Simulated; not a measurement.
C4H12OSi: several calculations on one system

## 1. Relaxation

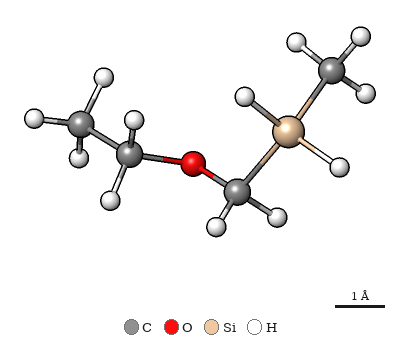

Starting structure of C$_{4}$H$_{12}$OSi. Style: ball-and-stick. Shown at a tilt.

The run was meant to prepare an end point of a later path (torsion) calculation, from a guessed geometry; whether the relaxed structure still is that end point isn't judged here.

The calculation used RKS revPBE-D4/STO-3G.

The input:
```yaml
crystal:
  periodic: [false, false, false]
  atoms:
    - { symbol: C, position_ang: [1.2705, -2.42, -1.0922] }
    - { symbol: C, position_ang: [1.316, -0.9184, -0.7069] }
    - { symbol: O, position_ang: [0.0534, -0.2761, -1.0499] }
    - { symbol: C, position_ang: [0.1342, 1.1252, -0.6807] }
    - { symbol: Si, position_ang: [-0.5138, 1.5612, 1.0386] }
    - { symbol: C, position_ang: [-2.1898, 0.8833, 1.4208] }
    - { symbol: H, position_ang: [1.0451, -2.4678, -2.1718] }
    - { symbol: H, position_ang: [2.1884, -2.8885, -0.8793] }
    - { symbol: H, position_ang: [0.3989, -2.8463, -0.5358] }
    - { symbol: H, position_ang: [2.1415, -0.4353, -1.2294] }
    - { symbol: H, position_ang: [1.5005, -0.8373, 0.3903] }
    - { symbol: H, position_ang: [1.0559, 1.5774, -0.8647] }
    - { symbol: H, position_ang: [-0.6945, 1.6102, -1.3875] }
    - { symbol: H, position_ang: [-0.5799, 3.0605, 1.2097] }
    - { symbol: H, position_ang: [0.4653, 1.0474, 2.0569] }
    - { symbol: H, position_ang: [-2.5104, 1.1724, 2.4489] }
    - { symbol: H, position_ang: [-2.1711, -0.1963, 1.3538] }
    - { symbol: H, position_ang: [-2.9477, 1.2599, 0.7309] }
basis:
  gaussian: { orbitals: STO-3G }
hamiltonian:
  xc: revpbe
  dispersion: d4
relax:
  f_tol: 0.015
  max_steps: 40
```

Command:
```bash
dft run input.yaml --threads 1 --pin off --max-ram 2048MiB --backend cpu --events-out ev --progress --plain --runs-dir out
```

### Predict the outcome.

Over 13 geometry steps the energy falls by 14.3 kcal/mol. The largest force component goes from 5.3 to 0.0067 eV/Å. The atom that moves furthest after the best rigid fit is H11 (0.61 Å). Largest moves by element: H 0.61 Å, C 0.40 Å, O 0.28 Å, Si 0.16 Å. Some distances before and after: C4–H12 1.043 → 1.122 Å, C4–H13 1.192 → 1.115 Å, C1–H8 1.052 → 1.108 Å, Si5–H14 1.510 → 1.459 Å. Bond angles that change, for instance: Si5–C4–H13 102.0° → 108.7°, H8–C1–H9 114.2° → 108.7°, C2–C1–H9 105.6° → 110.3°. Cost: 63 s on 1 thread of Arm Neoverse V1, with other jobs on the host, peak memory 0.14 GiB.

History of the run:

```json
{"step": "0", "E − E(0), kcal/mol": "0.00", "largest force component, eV/Å": "5.2979"}
{"step": "1", "E − E(0), kcal/mol": "-12.72", "largest force component, eV/Å": "0.6064"}
{"step": "2", "E − E(0), kcal/mol": "-13.72", "largest force component, eV/Å": "0.2206"}
{"step": "3", "E − E(0), kcal/mol": "-13.87", "largest force component, eV/Å": "0.0711"}
{"step": "4", "E − E(0), kcal/mol": "-13.97", "largest force component, eV/Å": "0.0796"}
{"step": "5", "E − E(0), kcal/mol": "-14.01", "largest force component, eV/Å": "0.0704"}
{"step": "6", "E − E(0), kcal/mol": "-14.07", "largest force component, eV/Å": "0.1888"}
{"step": "7", "E − E(0), kcal/mol": "-14.13", "largest force component, eV/Å": "0.0962"}
{"step": "8", "E − E(0), kcal/mol": "-14.20", "largest force component, eV/Å": "0.0455"}
{"step": "9", "E − E(0), kcal/mol": "-14.23", "largest force component, eV/Å": "0.0981"}
{"step": "10", "E − E(0), kcal/mol": "-14.25", "largest force component, eV/Å": "0.0364"}
{"step": "11", "E − E(0), kcal/mol": "-14.26", "largest force component, eV/Å": "0.0076"}
{"step": "12", "E − E(0), kcal/mol": "-14.26", "largest force component, eV/Å": "0.0193"}
{"step": "13", "E − E(0), kcal/mol": "-14.26", "largest force component, eV/Å": "0.0067"}
```

The structure at the end:

```xyz
18

C     1.0436   -2.3432   -1.0326
C     1.0915   -0.8654   -0.5373
O     0.0460   -0.1192   -1.2789
C     0.1233    1.3018   -0.8375
Si   -0.4129    1.6603    0.9712
C    -1.9037    0.6014    1.4200
H     1.2429   -2.3920   -2.1210
H     1.8078   -2.9463   -0.5036
H     0.0460   -2.7828   -0.8368
H     2.1131   -0.4319   -0.7187
H     0.9175   -0.8331    0.5729
H     1.1478    1.7211   -1.0203
H    -0.5679    1.8393   -1.5287
H    -0.7542    3.0758    1.0681
H     0.6805    1.4004    1.9010
H    -2.2179    0.7640    2.4668
H    -1.6752   -0.4724    1.2978
H    -2.7656    0.8333    0.7692
```

The end point in the same view:

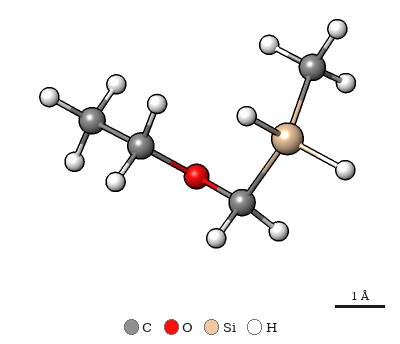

Limits of the set-up: STO-3G is a minimal basis, so the numbers are rough.

## 2. Relaxation

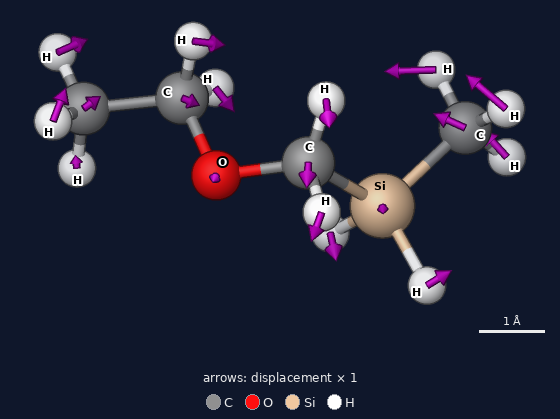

This is a relaxation of C$_{4}$H$_{12}$OSi. The starting structure is drawn; purple arrows show the displacements, at their true length. The two geometries are superimposed by the best rigid fit.

The picture is a ball-and-stick view, seen from a free direction.

The run was meant to prepare an end point of a later path (torsion) calculation, from a guessed geometry; whether the relaxed structure still is that end point isn't judged here.

Level of theory: RKS revPBE-D4/STO-3G. (no spin polarisation; force threshold 0.015 eV/Å; at most 40 steps)

> Which element moves most?

Hydrogen: up to 0.83 Å, against 0.55 Å for carbon.

> What happened in the run?

The largest move after the best rigid fit is that of an H atom, 0.83 Å. Largest moves by element: H 0.83 Å, C 0.55 Å, O 0.18 Å, Si 0.16 Å. Some distances before and after: C–H 1.043 → 1.122 Å, C–H 1.192 → 1.115 Å, C–H 1.052 → 1.108 Å, H–Si 1.510 → 1.458 Å. Bond angles that change, for instance: Si–C–H 102.0° → 108.7°, H–C–H 114.2° → 108.7°, C–C–H 105.6° → 110.3°. Among other motions, groups turn about C–Si by about 30°, C–O by about 20°. The energy falls by 0.643 eV in 16 geometry steps. The largest force component goes from 5 to 0.0044 eV/Å.

Limits of the set-up: STO-3G is a minimal basis, so the numbers are rough.

## 3. Path

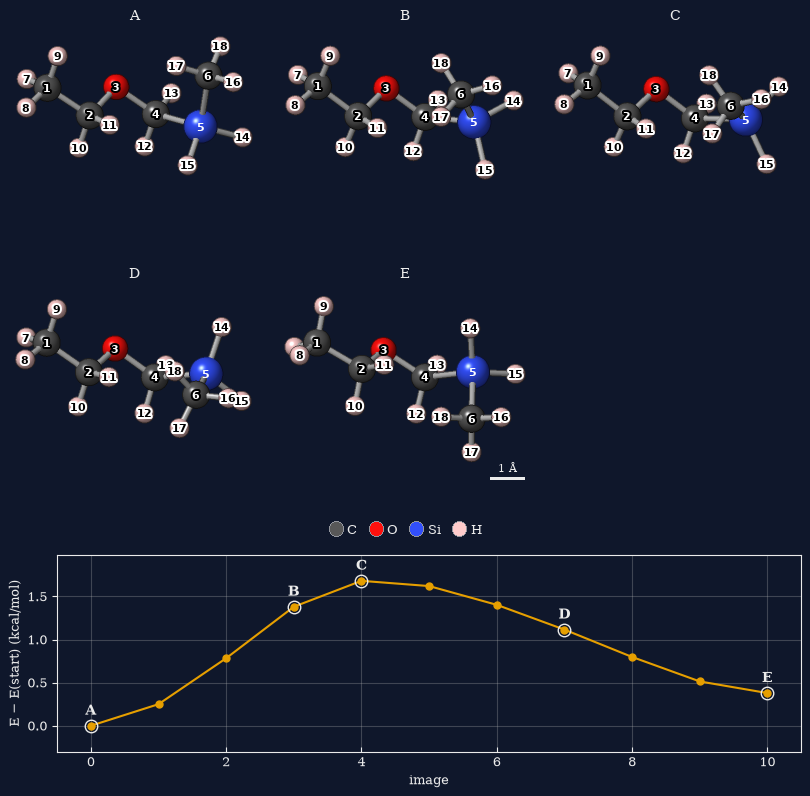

A nudged-elastic-band calculation for C₄H₁₂OSi. Images are numbered from 0 (start) to 10 (end). Frames A to E are images 0, 3, 4, 7, 10. A ball-and-stick model, seen from a free direction.

These are results of RKS revPBE-D4/STO-3G, not measurements. Run with 9 movable images; climbing image; force threshold 0.05 eV/Å; iteration limit 32; starting path through a guess of the saddle point.

Describe the mechanism and the energy profile.

Answer. The motion is a rotation about the C4–Si5 bond by about 135°. No bond forms or breaks between the ends. Among the angles between lasting bonds that change up to the highest image: C4–Si5–C6 109.9° → 113.3°, C4–Si5–H15 111.0° → 108.9°. The energy climbs by 1.68 kcal/mol to image 4 and then falls by 1.30 kcal/mol, so the end point sits at +0.38 kcal/mol. The band converged in 7 iterations, with a climbing image at the top. At the top, the vibrational analysis gives one imaginary mode (51i cm⁻¹), as a transition state must have.

Limits of the set-up: STO-3G is a minimal basis, so the numbers are rough.

Cost: 4.9 min on 1 thread of Arm Neoverse V1, on a shared host, peak memory 0.11 GiB.
